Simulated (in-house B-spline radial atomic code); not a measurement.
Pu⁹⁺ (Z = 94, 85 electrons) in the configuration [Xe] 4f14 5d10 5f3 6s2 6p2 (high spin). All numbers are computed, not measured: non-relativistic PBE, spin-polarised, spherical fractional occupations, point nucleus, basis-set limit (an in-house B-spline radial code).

Wanted: the number of electrons inside radius r (solid) and the radial density 4πr²ρ (dashed).

The count levels off at 85 electrons. Half of them lie within 0.310 bohr, 90 % within 1.01 bohr and 99 % within 1.90 bohr. The radial density has minima at 0.020, 0.082, 0.22 and 0.61 bohr, where the count stands at 1.9, 11.4, 30.9 and 63.1; these part the shells that the density resolves.

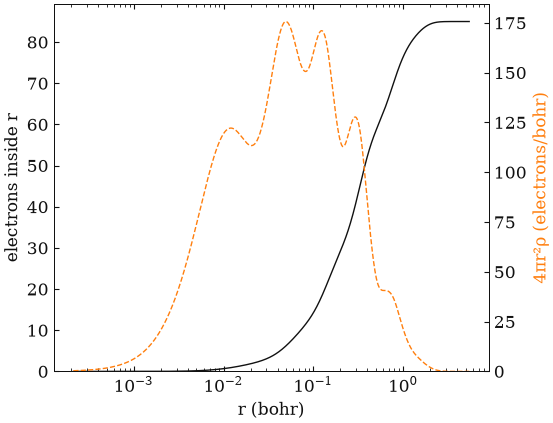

The run behind this took 0.45 s on one thread (processor not recorded).
